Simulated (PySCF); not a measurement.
**BSiH3OF2: single-point calculation**

BSiH3OF2, computed with PBE/cc-pVDZ, RKS (PySCF 2.14.0).

The geometry comes from this level: PBE0-D4/def2-TZVP.

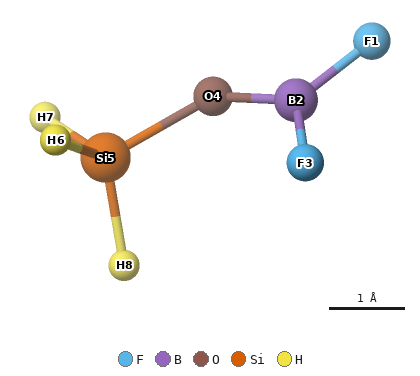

The structure as given in the input (ball-and-stick view, seen at a tilt; atoms are numbered from 1 in the order of the input). Bond lengths as drawn: B–F 1.32 to 1.33 Å, B–O 1.34 Å, H–Si 1.48 Å and O–Si 1.66 Å.

Input file (calc.py):
```python
from pyscf import gto, dft

mol = gto.M(
    atom='''
F    1.644600  -1.936200   1.091800
B    0.585700  -1.261700   0.687700
F   -0.607700  -1.793900   0.922400
O    0.726600  -0.084400   0.064800
Si  -0.345100   1.014900  -0.568200
H   -1.234600   1.517600   0.506100
H    0.469500   2.116500  -1.124900
H   -1.146900   0.370000  -1.635500
''',
    spin=0,
    verbose=3,
    basis='cc-pvdz',
    max_memory=1860,
)

myscf = dft.RKS(mol, xc='pbe')
myscf.grids.level = 5
myscf.conv_tol = 1e-10
myscf.kernel()
if not myscf.converged:
    myscf = myscf.newton().run(myscf.mo_coeff, myscf.mo_occ)

e_tot = myscf.e_tot
print(f'total energy: {e_tot:.8f} hartree')
```

Hardware: 1 thread of Intel Xeon @ 2.70GHz, 189 GiB of memory available, shared host.

Run as:
```bash
OMP_NUM_THREADS=1 python calc.py
```

Log:
```
converged SCF energy = -590.791874085858
total energy: -590.79187409 hartree
```

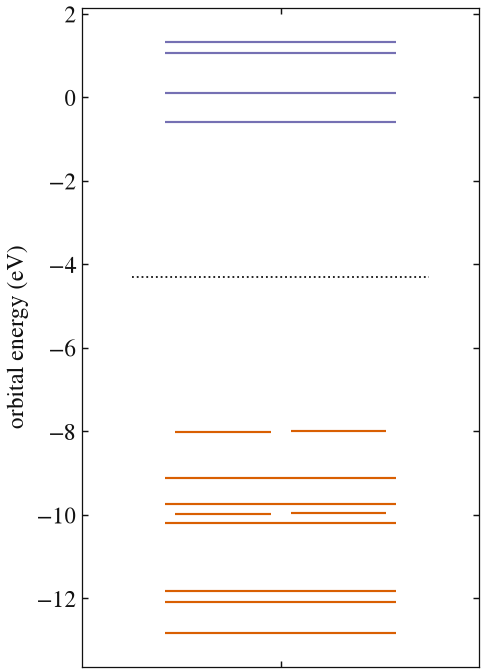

Orbital energies near the frontier; the dotted line parts filled from empty levels, and levels within 0.02 eV of each other stand side by side. Highest filled −8.01 eV, lowest empty −0.60 eV, 7.41 eV apart.

Summary:

| quantity | value |
| --- | --- |
| outcome | converged |
| total energy | −590.791874 hartree |
| basis functions | 89 |
| HOMO | −8.01 eV |
| LUMO | −0.60 eV |
| dipole moment | 1.63 D |
| wall time | 20 s |
| peak memory | 0.45 GiB |
